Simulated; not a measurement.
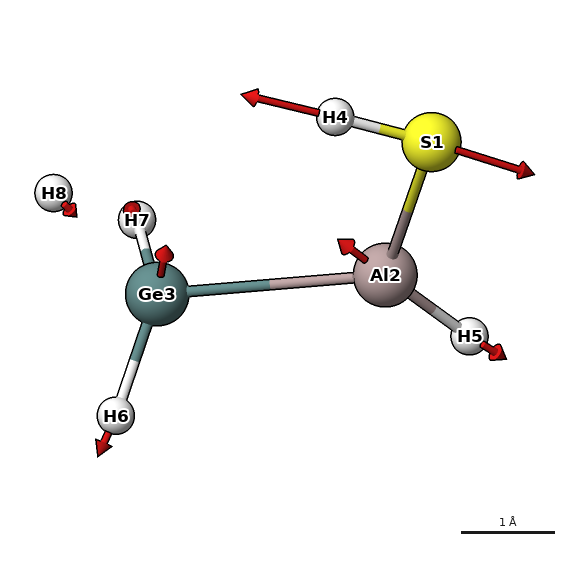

Arrows show the forces on the atoms, 0.09 Å of arrow for 1 eV/Å; forces under a tenth of the largest aren't drawn. Level of theory: RHF-CCSD(T) (core and filled d shells frozen)/def2-TZVPP.

> Along which bond is the force strongest?

S1–H4, now 1.127 Å: the forces push its atoms apart, so a first step downhill lengthens it.

List the force components in the frame of the picture (x right, y up, z towards the viewer), in eV/Å.

| atom | Fx | Fy | Fz |
| --- | --- | --- | --- |
| S1 | 9.60 | −3.03 | −3.52 |
| Al2 | −3.49 | 2.64 | 2.88 |
| Ge3 | 0.68 | 3.71 | 4.27 |
| H4 | −9.50 | 2.29 | 2.71 |
| H5 | 3.04 | −1.89 | −2.12 |
| H6 | −1.39 | −3.16 | −0.13 |
| H7 | −0.58 | 1.13 | −2.70 |
| H8 | 1.64 | −1.69 | −1.38 |

Time and hardware: the run behind this (8 atoms in its input) needed 2.3 min on 2 threads (processor not recorded). The program was a development build.
